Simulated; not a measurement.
# Neighbours in GaN, shell by shell

GaN in the hexagonal space group P6₃mc; a = 3.152 Å and c = 5.138 Å. This is the relaxed structure, by LDA.

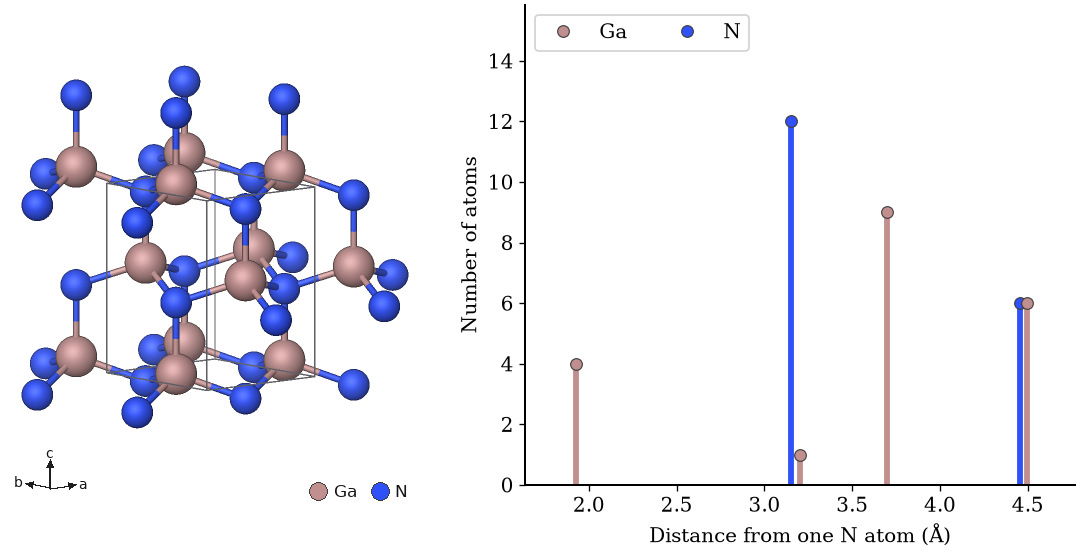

Counting outward from one N, the atoms come in shells: 4 Ga at 1.93 Å, 12 N at 3.15 Å, 1 Ga at 3.20 Å and 9 Ga at 3.70 Å. A pair distribution function has its peaks at these distances, each broadened by the atoms' motion. The nearest other N atoms lie 3.15 Å away, 1.63 times as far as the first shell.

| distance (Å) | element | atoms |
| --- | --- | --- |
| 1.929 | Ga | 4 |
| 3.150 | N | 12 |
| 3.204 | Ga | 1 |
| 3.697 | Ga | 9 |
| 4.455 | N | 6 |
| 4.494 | Ga | 6 |

Cost of the run (cell relaxation, LDA, GaN, 4 atoms, k-mesh 12×12×6, cutoff 420 eV): 5.4 s of wall time on 16 threads of Arm Neoverse V2, shared host.
